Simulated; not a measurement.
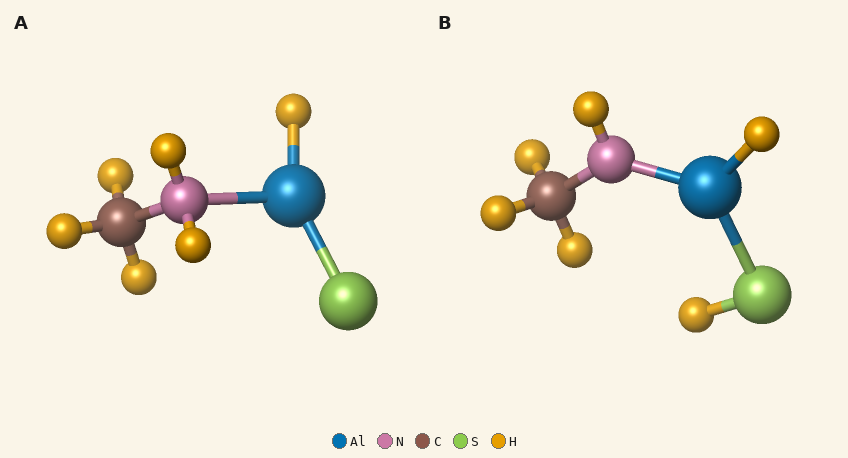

2 stationary structures of one formula. Geometries: PBE0-D4/def2-TZVP. Electronic energies: PBE-D4/def2-SVP, without zero-point energy. Each is one conformer, not always the lowest.

Which structure is the most stable?

B is lowest (a minimum); A lies 9.5 kcal/mol above it (a minimum).

Give E(B) − E(A) in kcal/mol at these levels too: RHF-MP2 (frozen core)/def2-QZVPP; B3LYP-D4/def2-TZVPP; PBE0-D4/def2-TZVPP; PBE-QIDH (frozen core)/def2-TZVPP; ωB97M-V/def2-SVP; BLYP-D4/def2-TZVPP; ωB97X-V/def2-TZVPP; direct RPA on PBE orbitals (frozen core)/def2-TZVPP.

```json
{"level": "RHF-MP2 (frozen core)/def2-QZVPP", "E(B) − E(A) (kcal/mol)": "−12.3"}
{"level": "B3LYP-D4/def2-TZVPP", "E(B) − E(A) (kcal/mol)": "−12.9"}
{"level": "PBE0-D4/def2-TZVPP", "E(B) − E(A) (kcal/mol)": "−11.7"}
{"level": "PBE-QIDH (frozen core)/def2-TZVPP", "E(B) − E(A) (kcal/mol)": "−12.2"}
{"level": "ωB97M-V/def2-SVP", "E(B) − E(A) (kcal/mol)": "−11.6"}
{"level": "BLYP-D4/def2-TZVPP", "E(B) − E(A) (kcal/mol)": "−12.4"}
{"level": "ωB97X-V/def2-TZVPP", "E(B) − E(A) (kcal/mol)": "−14.0"}
{"level": "direct RPA on PBE orbitals (frozen core)/def2-TZVPP", "E(B) − E(A) (kcal/mol)": "−13.4"}
```

Cost: 18 timed runs behind this (inputs of 10 atoms) took 0.65 to 18 s of wall time each (median 3.7 s), on 4 threads of Arm Neoverse V1. Of these: PBE-D4/def2-SVP (2 runs), 0.65 to 0.75 s each; MP2/def2-QZVPP (2 runs), 16 to 18 s each. The times give a sense of scale, and aren't a controlled comparison. The hosts were shared, and the program was a development build.
